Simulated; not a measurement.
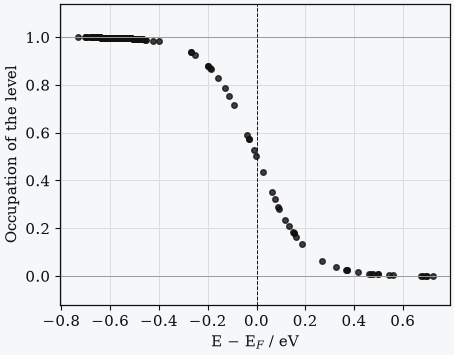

Occupations of the one-electron levels of the k mesh against their energy, from a run on Yb₅Sc₃, space group R-3m (No. 166), 8 atoms in the cell, with the program.

Q: Which smearing scheme was used (Fermi-Dirac, Gaussian, Methfessel-Paxton or cold), and about what width?

A: Fermi-Dirac smearing with a width of 0.1 eV. The occupations stay between 0 and 1 and have long exponential tails; the slope at the Fermi level is 1/(4 × width).

Run time: the run behind this (8 atoms in its input) took 2.8 min on one thread of Arm Neoverse V2. The host was shared, so the time is rough. The program was a development build.
